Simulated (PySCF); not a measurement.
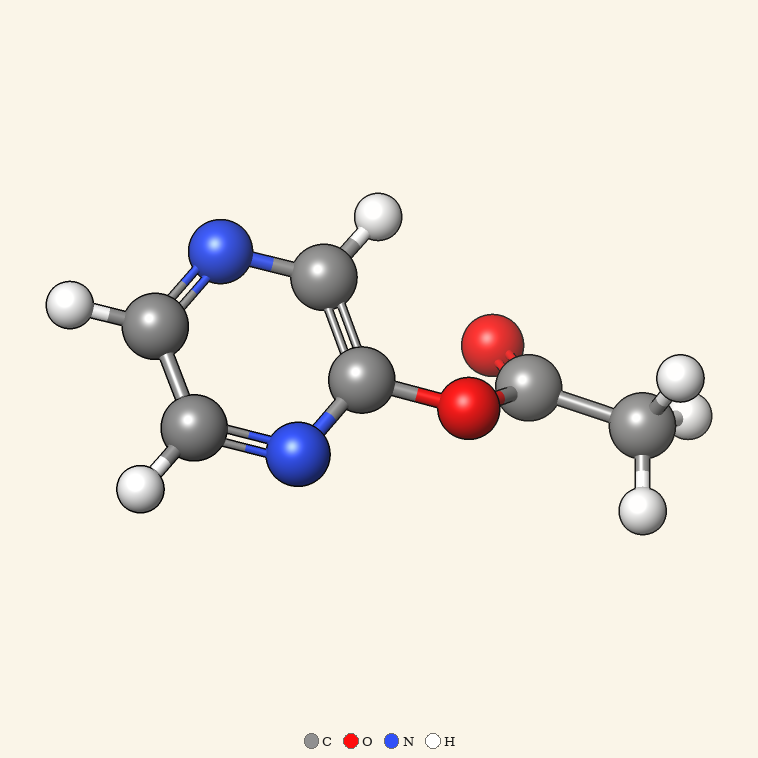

Ball-and-stick drawing of a structure. Multiple sticks mark multiple bonds (one Kekulé form).

The computed structure is the end point of a PBE0-D3(BJ)/def2-SVP optimisation. No frequency run is at hand to confirm it as a minimum.

Which formula does it have?

Answer. C₆H₆N₂O₂, 16 atoms: 6 carbon, 6 hydrogen, 2 nitrogen and 2 oxygen.

How many bonds of each kind are drawn?

Answer. 6 C–H, 4 C–N, 3 C–C, 3 C–O.

More results for the same structure follow; atom numbers are the same in all pictures, views and colours differ.

**Symmetry**

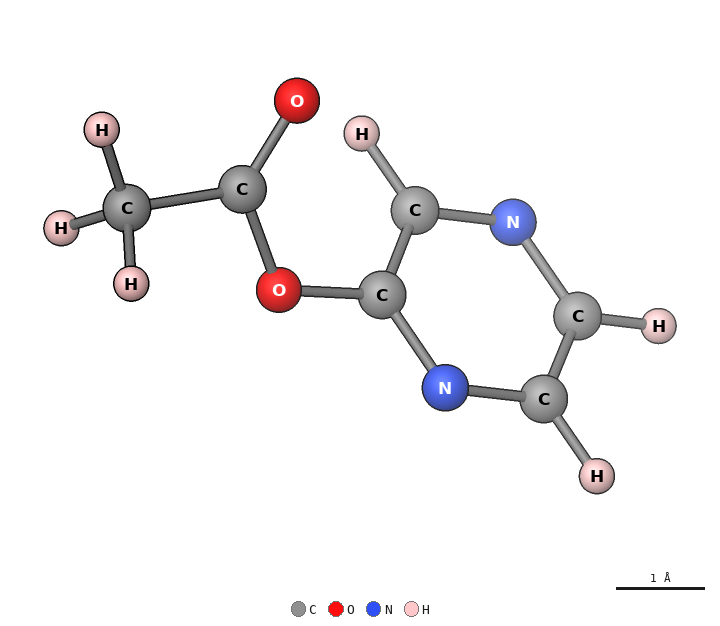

Atoms fade into the background with distance from the viewer. No frequency run is at hand to confirm it as a minimum. Masses are those of the most abundant isotopes; constants are for the rigid equilibrium geometry.

What kind of rotor is it, and what are its rotational constants in GHz?

Answer. An asymmetric top (C1): A = 3.85, B = 0.854, C = 0.739 GHz. Ray's parameter κ is −0.93, close to the prolate limit.

**Levels of theory compared**

No frequency run is at hand to confirm it as a minimum. Program: PySCF 2.14.0.

Compare HOMO–LUMO gap (eV), HOMO energy (eV), dipole (D) at these levels: B3LYP/def2-SVPD; B3LYP/def2-SVPD in methanol (IEF-PCM); B3LYP/def2-SVPD in tetrahydrofuran (IEF-PCM); PBE0/pcSseg-1 in methanol (IEF-PCM); PBE0/pcSseg-1 in tetrahydrofuran (IEF-PCM).

```csv
level,HOMO–LUMO gap (eV),HOMO energy (eV),dipole (D)
B3LYP/def2-SVPD,5.52,−7.38,1.87
B3LYP/def2-SVPD in methanol (IEF-PCM),5.60,−7.50,2.40
B3LYP/def2-SVPD in tetrahydrofuran (IEF-PCM),5.58,−7.47,2.30
PBE0/pcSseg-1 in methanol (IEF-PCM),6.07,−7.72,2.26
PBE0/pcSseg-1 in tetrahydrofuran (IEF-PCM),6.06,−7.69,2.18
```

**Bond orders**

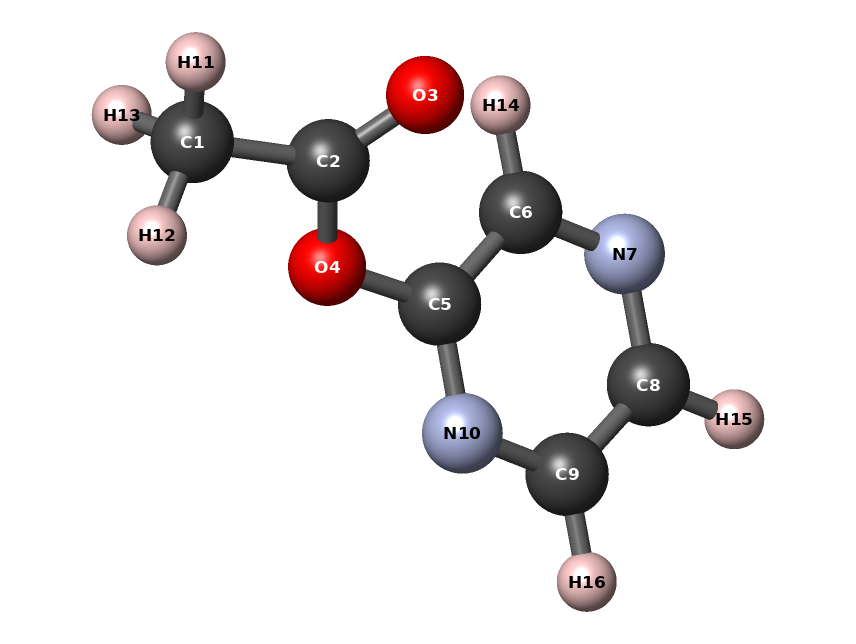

Every bond is drawn as one stick. No frequency run is at hand to confirm it as a minimum. Method: PBE0/pcSseg-1 in methanol (IEF-PCM) (PySCF 2.14.0).

Which bond between heavy atoms has the highest Mayer bond order?

Answer. C2–O3, 1.98, at a length of 1.196 Å.

List the Mayer bond orders of C1–C2, C2–O3, C2–O4, O4–C5, C5–C6, C5–N10, C6–N7, N7–C8, C8–C9, C9–N10 (bonds between heavy atoms, one of each equivalent set).

```json
{"bond": "C1–C2", "Mayer order": "1.03", "length (Å)": "1.495"}
{"bond": "C2–O3", "Mayer order": "1.98", "length (Å)": "1.196"}
{"bond": "C2–O4", "Mayer order": "1.00", "length (Å)": "1.364"}
{"bond": "O4–C5", "Mayer order": "0.92", "length (Å)": "1.368"}
{"bond": "C5–C6", "Mayer order": "1.33", "length (Å)": "1.404"}
{"bond": "C5–N10", "Mayer order": "1.50", "length (Å)": "1.315"}
{"bond": "C6–N7", "Mayer order": "1.48", "length (Å)": "1.324"}
{"bond": "N7–C8", "Mayer order": "1.43", "length (Å)": "1.332"}
{"bond": "C8–C9", "Mayer order": "1.40", "length (Å)": "1.392"}
{"bond": "C9–N10", "Mayer order": "1.44", "length (Å)": "1.331"}
```

**Ring current**

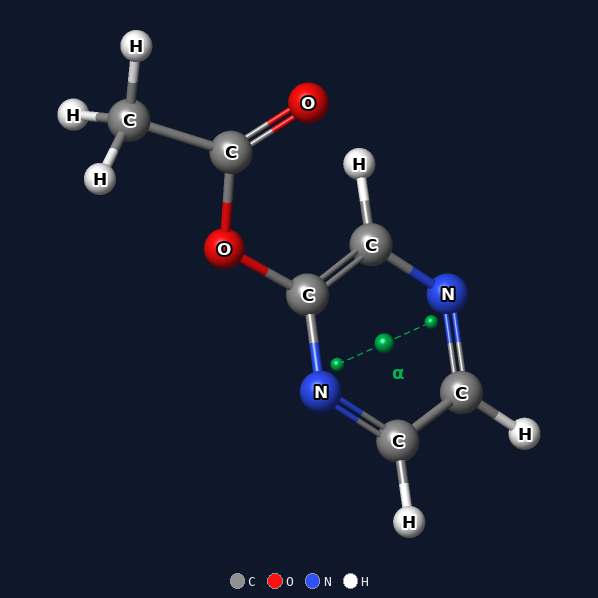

The small points mark where nucleus-independent chemical shifts (NICS) were computed: at the centre of each lettered ring and 1 Å above and below it. No frequency run is at hand to confirm it as a minimum. Level of theory: GIAO PBE0/pcSseg-1 NMR shielding, non-relativistic, IEF-PCM methanol (PySCF 2.14.0).

Give NICS(0), NICS(1) and the out-of-plane component NICS(1)zz for each ring (means of the two sides).

| ring | members | NICS(0) | NICS(1) | NICS(1)zz |
| --- | --- | --- | --- | --- |
| α | C4N2 | −6.8 | −11.0 | −27.6 |

Values in ppm.

What do the values say about the ring currents?

Answer. Ring α: diatropic, as in an aromatic ring. NICS is one index among several.

Wall times with 16 atoms in the input: PBE0/pcSseg-1 NMR shielding (2 runs), 57 to 63 s each; TDDFT B3LYP/def2-SVPD (3 runs), 76 to 95 s each; PBE0-D3(BJ)/def2-SVP geometry optimisation, 2.2 min. They ran on one thread (processor not recorded). The times give a sense of scale, and aren't a controlled comparison.
